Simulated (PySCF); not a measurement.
## Electronic structure of C₄H₆O₂ (SMILES C=CCC(=O)O) in real space

| atom | x (Å) | y (Å) | z (Å) |
| --- | --- | --- | --- |
| C | -1.9498 | 0.4640 | 0.0203 |
| C | -0.9666 | -0.2920 | -0.4278 |
| C | 0.2137 | -0.7123 | 0.4008 |
| C | 1.4540 | -0.0908 | -0.1998 |
| O | 1.9991 | -0.4498 | -1.2070 |
| O | 1.8764 | 0.9567 | 0.5176 |
| H | -1.9726 | 0.8245 | 1.0357 |
| H | -2.7778 | 0.7468 | -0.6065 |
| H | -0.9505 | -0.6409 | -1.4512 |
| H | 0.3201 | -1.7980 | 0.3598 |
| H | 0.1044 | -0.3764 | 1.4308 |
| H | 2.6509 | 1.3675 | 0.1012 |

Geometry: GFN2-xTB.

Computed with PBE0/def2-SVPD, SCF density, gas phase (PySCF 2.14.0).

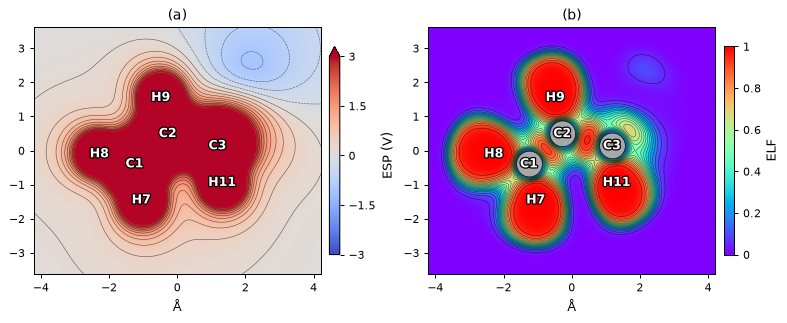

Figure 1. (a) electrostatic potential; (b) ELF on the plane of atoms C1, C2 and C3. Grey discs cover the atomic cores in the ELF map.

> Interpret the plot.

- The section cuts through C and H sites.
- C–C (1.32 Å): the ELF peaks at about 0.90 between the atoms (a short, multiple covalent bond).
- C–C (1.50 Å): the ELF peaks at about 0.95 between the atoms (a covalent bond).
- C–H (1.08 Å): the ELF climbs to about 1 towards the hydrogen, as it does in any bond to H (an ordinary covalent bond to hydrogen).
- In this plane, outside the dense part of the molecule, the potential is most negative (−1.0 V) near O5, which lies off the plane.

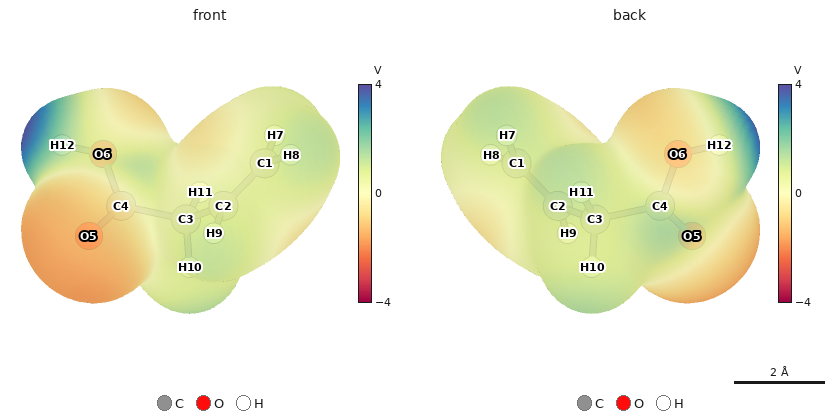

Figure 2. The molecular electrostatic potential painted on the density surface at 0.004 e/bohr³, seen from the front and from behind; the colour scale runs from red (negative) to blue (positive).

> Which sites attract a positive test charge, and which a negative one?

A positive charge is drawn to the negative regions and a negative charge to the positive ones. The most negative region (about −1.8 V) lies over O5, the most positive (about +3.7 V) over H12. O5 is a likely acceptor of a hydrogen bond.

Timing: the TDDFT PBE0/def2-SVPD run behind this (12 atoms in its input) took 20 s on one thread of Arm Neoverse V2, with a peak memory of 0.73 GiB. The host was shared with other jobs.
